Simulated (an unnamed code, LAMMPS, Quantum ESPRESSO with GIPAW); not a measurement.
# What 11B NMR sees in a model borate glass

The model is a borate glass of 29 atoms, B8Li6O15, relaxed by DFT.

```xyz
29
Lattice="6.5022 0.0000 0.0000 0.0000 6.5022 0.0000 0.0000 0.0000 6.5022" Properties=species:S:1:pos:R:3 pbc="T T T"
B     3.1551    1.6744    1.5443
B     4.0584    4.2906    1.4977
B     0.0380    3.5362    1.1427
B     3.9065   -0.0071    6.4674
B     3.9904    0.7498    3.8375
B     1.1384    3.2058    5.3246
B     3.3975    3.9453    3.9591
B    -0.0304    0.8437    4.5178
Li    5.5263    5.1344    5.4760
Li    2.0436    5.9778    3.4157
Li    1.8472    5.6043    5.9575
Li    6.1497    0.8425    1.5461
Li    4.5627    2.3599    5.9901
Li    5.8443    3.0090    3.2538
O     3.7345    2.8472    1.1542
O     0.5366    2.0711    4.8859
O     0.5341    3.9639    6.3564
O     0.4983    2.4632    1.7582
O     3.0787    1.1936    2.8779
O     3.4816    0.0192    4.8684
O     5.3343    1.0392    3.6361
O     3.2733    4.6094    2.7293
O     4.5439    3.5576    4.5184
O     2.7729    0.7851    0.5605
O     0.5540    6.1606    4.5844
O     3.6914    5.0980    0.3469
O     5.5506    4.3532    1.7266
O     2.1562    3.8257    4.6634
O     5.1783    0.5496    0.0323
```

Atoms are numbered through the whole cell, in this order.

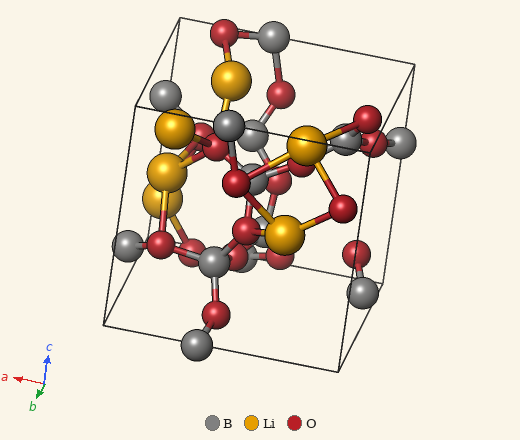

The relaxed model (boron grey, lithium orange, oxygen red). Some periodic images of atoms are drawn too.

```
atom  surroundings   further  mean bond (Å)  bridge angle (°)
  B1          B[3]  next 3 B          1.388               133
  B2          B[4]  next 4 B          1.494               134
  B3          B[3]  next 2 B          1.392               128
  B4          B[4]  next 3 B          1.504               126
  B5          B[3]  next 3 B          1.383               132
  B6          B[3]  next 3 B          1.379               154
  B7          B[3]  next 2 B          1.389               141
  B8          B[3]  next 2 B          1.392               153
```

**Question.** What NMR parameters does DFT with PBE give for these sites (GIPAW shieldings, PAW field gradients)?

Reference lines, from the same functional and files: 11B: δ = (94.1 − σ) / 0.982, zero at BF3·OEt2, fitted to 4 measured sites in BN, Ca(BH4)2, CaB2Si2O8 and Na2Al2B2O7, with a scatter of 0.18 ppm (standard error over the points kept). Those crystals were relaxed in atoms and cell by the unnamed code on the PAW set used for this model (soft_2). The σ that goes into the line is σ_iso plus the shape term of a spherical sample, 8.2 ppm here. NaBH4 (an ordered model of a disordered phase, 8 ppm off the line) was left out of the boron fit.

σ_iso holds no macroscopic shape term. C_Q is for 11B.

```
atom  σ_iso (ppm)  span (ppm)  δ_iso (ppm)  C_Q (MHz)   η_Q
  B1         71.6        20.3         14.6       2.70  0.32
  B2         88.4        18.5         -2.6      -0.61  0.98
  B3         68.4        66.4         17.8       2.37  0.71
  B4         82.1        27.8          3.8       1.37  0.96
  B5         74.0        25.1         12.2       2.19  0.33
  B6         77.9        14.5          8.1       2.13  0.14
  B7         71.7        62.4         14.5       2.35  0.70
  B8         75.8        72.0         10.2       2.29  0.75
```

Higher coordination shields B: the mean shift drops by 12 ppm for each further neighbour. Planar BO3 has the far larger coupling (P_Q 2.4 against 1.1 MHz), which broadens its line and pulls it towards the narrow BO4 line, the more so the weaker the magnet. Over the 6 sites of class B[3], δ_iso falls with the mean bridging angle, by 0.27 ppm for each degree (correlation -0.85; few points, so a rough guide). The shares of structural units belong to this one small cell, cooled at 100 K/ps, and are not those of a real glass; strain and the lack of motion tend to raise C_Q of tetrahedral and modifier sites. Four-coordinate boron with a non-bridging oxygen, which this model holds, is rare in real glasses and comes from the quench potential. The cell's shape was held, which leaves principal stresses that differ by up to 7.4 GPa. The response used a single k-point, (¼, ¼, ¼). In tests on three oxide cells of about 25 atoms that left errors of 1 to 3.5 ppm on Si and Al, under 1 ppm on B, Li and H and 5 to 12 ppm on O (r.m.s., against a shifted 2×2×2 mesh); other nuclei were not tested. Spans missed by up to 10 ppm on Si and Al and by tens of ppm on O, so none are given for anions. The reference line of 11B has a scatter of 0.18 ppm.

Wall times in the study that this comes from, which may hold more runs than are used here (Li6B8O15, 29 atoms), on shared hosts:

| program | run | level | k-mesh | cutoff | hardware | wall time |
| --- | --- | --- | --- | --- | --- | --- |
| LAMMPS | dynamics of 46786 steps in all | – | – | – | 1 thread of Intel Xeon at 2.30GHz | – |
| unnamed code | cell relaxation | PBE | 2×2×2 | 420 eV | 4 threads of Arm Neoverse V2 | 34 s |
| unnamed code | SCF and fields at the nuclei | PBE | 2×2×2 | 420 eV | 2 threads of Intel Xeon at 2.30GHz | 8 s |
| Quantum ESPRESSO's pw.x | SCF | PBE | 1×1×1 | 50 Ry | 4 MPI ranks of Arm Neoverse V2 | – |
| Quantum ESPRESSO's gipaw.x | NMR shieldings | PBE | 1×1×1 | 50 Ry | 4 MPI ranks of Arm Neoverse V2 | – |

Each time is that of one step. Some steps read the files of earlier runs, which need not all be listed here.

[Logs are printed without paths, hosts, clocks, repeated set-up lines and the standing remarks that a program may print on its own settings, such as how far it seeks lower states.]

[Hosts, paths, dates, database ids (printed as entryN), source tags and the programs' standing remarks are cut or masked in the printed files.]

[Where a shifted k mesh is named, it is that of the shielding runs; field gradients and relaxations by the unnamed code can have run on the unshifted mesh.]

[This study's Quantum ESPRESSO runs used a patched development version (8.0dev).]
